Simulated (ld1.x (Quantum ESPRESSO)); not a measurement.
**Pseudopotential generation for phosphorus: ultrasoft, PBEsol**

Task: generate the file, and judge it by its errors in other configurations, its logarithmic derivatives, its ghosts and its cutoff.

The numbers are computed with ld1.x (Quantum ESPRESSO) 7.5 (PBEsol, scalar-relativistic, spin-unpolarised reference atom).

### 1 Settings

Typed settings, in words:

```
element                 : phosphorus (P, Z = 15)
type                    : ultrasoft
frozen core             : [Ne]
valence charge          : 5
reference configuration : 3s1 3p4
partial waves           : 3s (bound): rcut 1.10, rcutus 1.35 bohr; 3s channel at -0.5 Ry: rcut 1.10, rcutus 1.35 bohr; 3p (bound): rcut 1.15, rcutus 1.55 bohr; 3p channel at 0.1 Ry: rcut 1.15, rcutus 1.55 bohr; 3d channel at 0.15 Ry: rcut 1.05, rcutus 1.35 bohr; 3d channel at 1.2 Ry: rcut 1.05, rcutus 1.35 bohr
local potential         : all-electron potential smoothed inside 1.10 bohr (lloc = -1)
core correction         : a·sin(br)/r model core, default radius (core density twice the valence density)
augmentation charge     : PSQ, radius 1.05 bohr
```

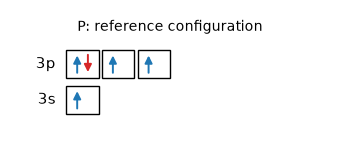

The outer shells as boxes. The arrows follow Hund's rule for the drawing; the calculation itself is spin-unpolarised.

The nodes and maxima of the atom's own shells, from an earlier all-electron run, set the scale for the radii.

All-electron outer shells of the reference configuration (PBEsol, scalar-relativistic, ld1.x):

```
shell  level (eV)  outermost node (bohr)  outermost maximum (bohr)
   2s     -175.10                   0.14                      0.42
   2p     -125.85                      –                      0.36
   3s      -14.62                   0.65                      1.56
   3p       -6.04                   0.64                      1.81
```

### 2 Generating the potential

The input, P.in:

```
 &input
   title='P', zed=15., rel=1, dft='PBESOL', iswitch=3,
   config='[Ne] 3s1 3p4 3d-2',
   nld=3, rlderiv=1.70, eminld=-3.0, emaxld=5.0, deld=0.02
 /
 &inputp
   pseudotype=3, tm=.true., lloc=-1, rcloc=1.10,
   nlcc=.true.,
   which_augfun='PSQ', rmatch_augfun=1.05,
   file_pseudopw='P.UPF', file_wfcaegen='ae.wfc', file_wfcncgen='nc.wfc', file_beta='beta', file_chi='chi', file_wfcusgen='us.wfc'
 /
6
3S  1  0   1.00   0.00  1.10  1.35  0.0
3S  1  0   0.00  -0.50  1.10  1.35  0.0
3P  2  1   4.00   0.00  1.15  1.55  0.0
3P  2  1   0.00   0.10  1.15  1.55  0.0
3D  3  2  -2.00   0.15  1.05  1.35  0.0
3D  3  2  -2.00   1.20  1.05  1.35  0.0
 &test
   configts(1)='3s1 3p4'
 /
```

Started as:

```bash
ld1.x < P.in > P.out
```

What the program wrote to P.out (without the banner and most projector matrices):

```text
     Program LD1 v.7.5
     --------------------------- All-electron run ----------------------------

     P
     scalar relativistic calculation

     atomic number is 15.00
     dft =PBESOL   lsd =0 sic =0 latt =0  beta=0.20 tr2=1.0E-14
     Exchange-correlation= PBESOL
                           (   1   4  10   8   0   0   0)
     mesh =1147 r(mesh) = 101.18493 a.u. xmin = -7.00 dx = 0.01250
     1 Ry =  13.60569312 eV, c = 137.03599908

     n l     nl                  e(Ry)          e(Ha)          e(eV)
     1 0     1S 1( 2.00)      -153.0125       -76.5062     -2081.8406
     2 0     2S 1( 2.00)       -12.8697        -6.4348      -175.1010
     2 1     2P 1( 6.00)        -9.2498        -4.6249      -125.8494
     3 0     3S 1( 1.00)        -1.0748        -0.5374       -14.6230
     3 1     3P 1( 4.00)        -0.4442        -0.2221        -6.0443

     final scf error:  9.9E-15 reached in  21 iterations

     Etot =    -682.002110 Ry,    -341.001055 Ha,   -9279.111418 eV

     Ekin =     683.992152 Ry,     341.996076 Ha,    9306.187314 eV
     Encl =   -1626.822773 Ry,    -813.411387 Ha,  -22134.051415 eV
     Eh   =     305.501326 Ry,     152.750663 Ha,    4156.557296 eV
     Exc  =     -44.672815 Ry,     -22.336408 Ha,    -607.804613 eV

     normalization and overlap integrals

     s(1S/1S) =  1.000000  <r> =   0.1037  <r2> =    0.0145  r(max) =   0.0675
     s(2S/2S) =  1.000000  <r> =   0.5203  <r2> =    0.3228  r(max) =   0.4187
     s(2P/2P) =  1.000000  <r> =   0.4854  <r2> =    0.2958  r(max) =   0.3559
     s(3S/3S) =  1.000000  <r> =   1.8787  <r2> =    4.1057  r(max) =   1.5557
     s(3P/3P) =  1.000000  <r> =   2.3179  <r2> =    6.4434  r(max) =   1.8075

     ------------------------ End of All-electron run ------------------------

     --------------------- Generating US pseudopotential ---------------------

      Generating local potential from pseudized AE potential:
      Matching radius rcloc =   1.1000

      Local pseudo, rcloc= 1.096 Estimated cut-off energy=    19.79 Ry

      Computing core charge for nlcc:

       r > 1.00 : true rho core
       r < 1.00 : rho core = a sin(br)/r    a=   3.79  b=   2.70

      Integrated core pseudo-charge :   1.79
      Wfc-us  3S rcutus= 1.339  Estimated cut-off energy=    23.41 Ry
      Wfc-us  3S rcutus= 1.339  Estimated cut-off energy=    24.11 Ry
      Wfc-us  3P rcutus= 1.556  Estimated cut-off energy=    30.14 Ry
      Wfc-us  3P rcutus= 1.556  Estimated cut-off energy=    30.94 Ry
      Wfc-us  3D rcutus= 1.339  Estimated cut-off energy=    58.96 Ry
      Wfc-us  3D rcutus= 1.339  Estimated cut-off energy=    60.42 Ry

     Q pseudized with Bessel functions
     Expected ecutrho=     329.4883 due to l1=  2   l2=  2

     ------------------- End of pseudopotential generation -------------------

     [... the all-electron block is printed once more ...]


     Computing logarithmic derivative in   1.70868
     Computing logarithmic derivative in   1.70868
     Computing the partial wave expansion
     R is outside the sphere for l=    0 j= 0.00
     R is outside the sphere for l=    0 j= 0.00
     R is outside the sphere for l=    1 j= 0.00
     R is outside the sphere for l=    1 j= 0.00
     R is outside the sphere for l=    2 j= 0.00
     R is outside the sphere for l=    2 j= 0.00

     ---------------------- Testing the pseudopotential ----------------------

     P
     scalar relativistic calculation

     atomic number is 15.00   valence charge is  5.00
     dft =PBESOL   lsd =0 sic =0 latt =0  beta=0.20 tr2=1.0E-14
     mesh =1147 r(mesh) = 101.18493 xmin = -7.00 dx = 0.01250

     n l     nl             e AE (Ry)        e PS (Ry)    De AE-PS (Ry)
     1 0     3S   1( 1.00)       -1.07477       -1.07478        0.00001
     2 1     3P   1( 4.00)       -0.44425       -0.44425        0.00000

     eps = 3.0E-15  iter =  3

     Etot =    -682.002110 Ry,    -341.001055 Ha,   -9279.111418 eV
     Etotps =   -14.323874 Ry,      -7.161937 Ha,    -194.886234 eV

     Ekin =       5.248646 Ry,       2.624323 Ha,      71.411467 eV
     Encl =     -28.345733 Ry,     -14.172866 Ha,    -385.663339 eV
     Ehrt =      10.187325 Ry,       5.093662 Ha,     138.605615 eV
     Ecxc =      -5.255604 Ry,      -2.627802 Ha,     -71.506140 eV
     (Ecc =      -2.079986 Ry,      -1.039993 Ha,     -28.299655 eV)
     Epseu=       3.841492 Ry,       1.920746 Ha,      52.266162 eV

     ---------------------- End of pseudopotential test ----------------------
```

Run time: 1.5 s. Hardware: 1 thread of Neoverse-V2, shared host. This counts the later configuration tests of the new file too.

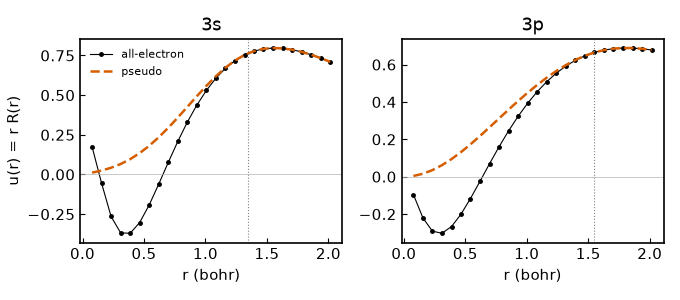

Bound waves of the atom and their pseudo partners (3s, 3p), with the matching radii dotted. The curves join 26 sampled radii.

### 3 Testing the new file in other configurations

The input, P.test.in:

```
 &input
   title='P', zed=15., rel=1, dft='PBESOL', iswitch=2,
   config='[Ne] 3s1 3p4 3d-2'
 /
 &test
   file_pseudo='P.UPF', nconf=8,
   configts(1)='3s1 3p4',
   configts(2)='3s2 3p3',
   configts(3)='3s2 3p2',
   configts(4)='3s2 3p1',
   configts(5)='3s2 3p0',
   configts(6)='3s2 3p3.3',
   configts(7)='3s2 3p2.5',
   configts(8)='3s0 3p5'
 /
```

Started as:

```bash
ld1.x < P.test.in > P.test.out
```

P.test.out, the pseudopotential blocks:

```text
     ---------------------- Testing the pseudopotential ----------------------

     P
     scalar relativistic calculation

     atomic number is 15.00   valence charge is  5.00
     dft =PBESOL   lsd =0 sic =0 latt =0  beta=0.20 tr2=1.0E-14
     mesh =1147 r(mesh) = 101.18493 xmin = -7.00 dx = 0.01250

     n l     nl             e AE (Ry)        e PS (Ry)    De AE-PS (Ry)
     1 0     3S   1( 1.00)       -1.07477       -1.07478        0.00001
     2 1     3P   1( 4.00)       -0.44425       -0.44425        0.00000

     eps = 3.0E-15  iter =  3

     Etot =    -682.002110 Ry,    -341.001055 Ha,   -9279.111418 eV
     Etotps =   -14.323874 Ry,      -7.161937 Ha,    -194.886234 eV

     Ekin =       5.248646 Ry,       2.624323 Ha,      71.411467 eV
     Encl =     -28.345733 Ry,     -14.172866 Ha,    -385.663339 eV
     Ehrt =      10.187325 Ry,       5.093662 Ha,     138.605615 eV
     Ecxc =      -5.255604 Ry,      -2.627802 Ha,     -71.506140 eV
     (Ecc =      -2.079986 Ry,      -1.039993 Ha,     -28.299655 eV)
     Epseu=       3.841492 Ry,       1.920746 Ha,      52.266162 eV

     ---------------------- End of pseudopotential test ----------------------

     ---------------------- Testing the pseudopotential ----------------------

     P
     [...]
     n l     nl             e AE (Ry)        e PS (Ry)    De AE-PS (Ry)
     1 0     3S   1( 2.00)       -1.02288       -1.02279       -0.00009
     2 1     3P   1( 3.00)       -0.40274       -0.40269       -0.00006

     eps = 8.4E-15  iter =  7

     Etot =    -682.627529 Ry,    -341.313765 Ha,   -9287.620682 eV
     Etotps =   -14.949294 Ry,      -7.474647 Ha,    -203.395504 eV
     dEtot_ae =      -0.625419 Ry
     dEtot_ps =      -0.625420 Ry,   Delta E=       0.000000 Ry

     [...]
     ---------------------- End of pseudopotential test ----------------------

     ---------------------- Testing the pseudopotential ----------------------

     P
     [...]
     n l     nl             e AE (Ry)        e PS (Ry)    De AE-PS (Ry)
     1 0     3S   1( 2.00)       -1.70722       -1.70706       -0.00016
     2 1     3P   1( 2.00)       -1.04225       -1.04198       -0.00027

     eps = 9.4E-16  iter =  7

     Etot =    -681.914725 Ry,    -340.957363 Ha,   -9277.922487 eV
     Etotps =   -14.236599 Ry,      -7.118299 Ha,    -193.698795 eV
     dEtot_ae =       0.087385 Ry
     dEtot_ps =       0.087275 Ry,   Delta E=       0.000110 Ry

     [...]
     ---------------------- End of pseudopotential test ----------------------

     ---------------------- Testing the pseudopotential ----------------------

     P
     [...]
     n l     nl             e AE (Ry)        e PS (Ry)    De AE-PS (Ry)
     1 0     3S   1( 2.00)       -2.49135       -2.49119       -0.00016
     2 1     3P   1( 1.00)       -1.78162       -1.78100       -0.00062

     eps = 5.0E-15  iter =  7

     Etot =    -680.510043 Ry,    -340.255022 Ha,   -9258.810817 eV
     Etotps =   -12.832271 Ry,      -6.416135 Ha,    -174.591935 eV
     dEtot_ae =       1.492067 Ry
     dEtot_ps =       1.491603 Ry,   Delta E=       0.000463 Ry

     [...]
     ---------------------- End of pseudopotential test ----------------------

     ---------------------- Testing the pseudopotential ----------------------

     P
     [...]
     n l     nl             e AE (Ry)        e PS (Ry)    De AE-PS (Ry)
     1 0     3S   1( 2.00)       -3.34810       -3.34809       -0.00001
     2 1     3P   1( 0.00)       -2.59566       -2.59454       -0.00112

     eps = 1.6E-15  iter =  7

     Etot =    -678.326721 Ry,    -339.163360 Ha,   -9229.105201 eV
     Etotps =   -10.649698 Ry,      -5.324849 Ha,    -144.896525 eV
     dEtot_ae =       3.675389 Ry
     dEtot_ps =       3.674176 Ry,   Delta E=       0.001213 Ry

     [...]
     ---------------------- End of pseudopotential test ----------------------

     ---------------------- Testing the pseudopotential ----------------------

     P
     [...]
     n l     nl             e AE (Ry)        e PS (Ry)    De AE-PS (Ry)
     1 0     3S   1( 2.00)       -0.84353       -0.84346       -0.00007
     2 1     3P   1( 3.30)       -0.23614       -0.23612       -0.00002

     eps = 6.3E-15  iter =  9

     Etot =    -682.723009 Ry,    -341.361504 Ha,   -9288.919748 eV
     Etotps =   -15.044771 Ry,      -7.522385 Ha,    -204.694536 eV
     dEtot_ae =      -0.720899 Ry
     dEtot_ps =      -0.720897 Ry,   Delta E=      -0.000002 Ry

     [...]
     ---------------------- End of pseudopotential test ----------------------

     ---------------------- Testing the pseudopotential ----------------------

     P
     [...]
     n l     nl             e AE (Ry)        e PS (Ry)    De AE-PS (Ry)
     1 0     3S   1( 2.00)       -1.35038       -1.35025       -0.00013
     2 1     3P   1( 2.50)       -0.70803       -0.70789       -0.00014

     eps = 1.3E-16  iter =  7

     Etot =    -682.351167 Ry,    -341.175584 Ha,   -9283.860587 eV
     Etotps =   -14.672966 Ry,      -7.336483 Ha,    -199.635868 eV
     dEtot_ae =      -0.349057 Ry
     dEtot_ps =      -0.349092 Ry,   Delta E=       0.000034 Ry

     [...]
     ---------------------- End of pseudopotential test ----------------------

     ---------------------- Testing the pseudopotential ----------------------

     P
     [...]
     n l     nl             e AE (Ry)        e PS (Ry)    De AE-PS (Ry)
     1 0     3S   1( 0.00)       -1.12217       -1.12222        0.00006
     2 1     3P   1( 5.00)       -0.48235       -0.48241        0.00006

     eps = 3.6E-15  iter =  7

     Etot =    -681.366871 Ry,    -340.683435 Ha,   -9270.468547 eV
     Etotps =   -13.688616 Ry,      -6.844308 Ha,    -186.243105 eV
     dEtot_ae =       0.635239 Ry
     dEtot_ps =       0.635258 Ry,   Delta E=      -0.000019 Ry

     [...]
     ---------------------- End of pseudopotential test ----------------------
```

Excitation and ionisation energies from 3s1 3p4, with the error of the potential. The frozen-core shift comes from a second all-electron run, not shown, with the core orbitals held at their reference shape; it is that run's ΔE less the relaxed one.

| valence configuration | charge | ΔE all-electron (eV) | error AE − PS (meV) | frozen-core shift (meV) |
| --- | --- | --- | --- | --- |
| 3s2 3p3 | 0 | -8.509 | 0.0 | +0.6 |
| 3s2 3p2 | +1 | 1.189 | +1.5 | +0.5 |
| 3s2 3p1 | +2 | 20.301 | +6.3 | +6.9 |
| 3s2 3p0 | +3 | 50.006 | +17 | +37 |
| 3s2 3p3.3 | -0.3 | -9.808 | 0.0 | +0.6 |
| 3s2 3p2.5 | +0.5 | -4.749 | +0.5 | +0.3 |
| 3s0 3p5 | 0 | 8.643 | -0.3 | +0.6 |

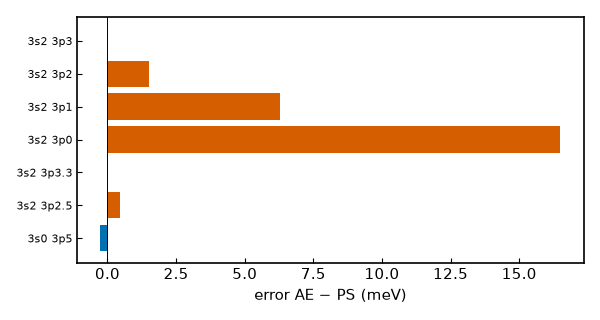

Error of the potential in each test configuration.

### 4 Does it scatter like the atom?

Taken from the files of the generation run. The phase is arctan(r·u′/u) with u = r·R, unwrapped, with energies in Ry. A pole is an energy at which the radial function vanishes at the test radius. The pseudo phase is shifted by a multiple of π to meet the all-electron one at the reference energy. Levels narrower than the energy grid can be missing from the poles. The last column is the largest difference on the grid between −1 and +1 Ry.

```tsv
channel	radius (bohr)	reference (Ry)	poles AE	poles PS	window around the reference with phases within 0.05 rad (Ry)	largest difference near zero (rad)
s	1.71	-1.07	3.17	3.18	the whole range	0.000
p	1.71	-0.44	4.20	4.08	the whole range	0.000
d	1.71	0.15	4.60	4.60	the whole range	0.000
```

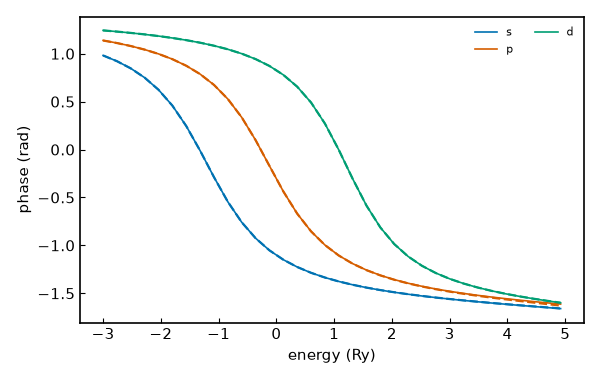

Phases by channel: all-electron solid, pseudo dashed.

### 5 Plane-wave convergence, by spherical Bessel functions

This step uses the generator's waves and projectors in a separate script. Basis: spherical Bessel functions vanishing at 20 bohr, q² up to the cutoff; potential fixed at the reference.

All-electron valence levels (Ry): 3s -1.0748, 3p -0.4442. The lowest levels of each channel (Ry) by cutoff; the last column sums, over occupied levels, occupation times the distance from the level at 400 Ry. A positive value at high cutoff is not a bound level.

```tsv
cutoff (Ry)	s #1	s #2	p #1	d #1	f #1	Σ f·Δε (mRy)
8	-1.0883	-0.0297	-0.4383	0.0653	0.1151	37.6
12	-1.0900	-0.0299	-0.4439	0.0650	0.1151	16.8
18	-1.3330	-1.0426	-0.4441	0.0648	0.1151	32.7
21	-2.5284	-1.0729	-0.4441	0.0648	0.1151	2.5
30	-4.5298	-1.0743	-0.4442	0.0647	0.1151	0.9
40	-5.4788	-1.0746	-0.4442	0.0646	0.1151	0.3
400	-5.8056	-1.0748	-0.4443	0.0646	0.1151	0.0
```

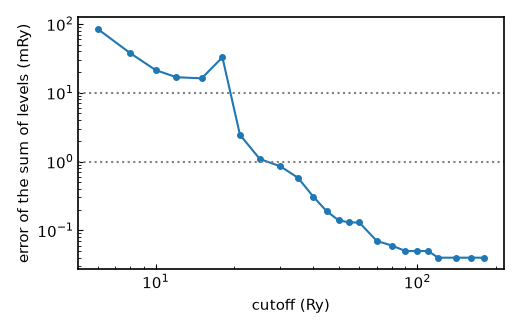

Occupation-weighted error of the valence levels against the cutoff; the dotted lines mark 10 and 1 mRy.

The sum stays within 10 mRy from 21 Ry and within 1 mRy from 30 Ry. The sum leaves out empty levels, which can need more. Ghost test: ghost state, bound below the all-electron valence or empty levels of the same l: s at -79.0 eV.

### 6 Outcome

```
                                                quantity                 value
               cutoffs for 10 and 1 mRy, occupied levels       21 Ry and 30 Ry
                                            bound ghosts        s at -78.99 eV
                            largest test error (AE − PS)  +17 meV, for 3s2 3p0
largest phase difference near zero energy, channels read             0.000 rad
         lowest eigenvalue of the overlap (Bessel basis)             0.577 (s)
               density cutoff estimated by the generator                329 Ry
```

What this shows: It has a bound ghost (s), a state that the atom doesn't have, and that rules the file out. The worst unpolarised test, 3s2 3p0, is off by 17 meV on 50.0 eV; by total energies transferability rates as good. Atomic tests can pass in spite of a ghost, since they solve only for the levels asked. The potential is soft on the atom at that tolerance: the looser tolerance needs 21 Ry. The slowest occupied level is 3s: taken alone it needs 25 Ry to come within 1 mRy, against 12 Ry for 3p. Near zero energy the phases of the channels with partial waves agree within 0.001 rad.
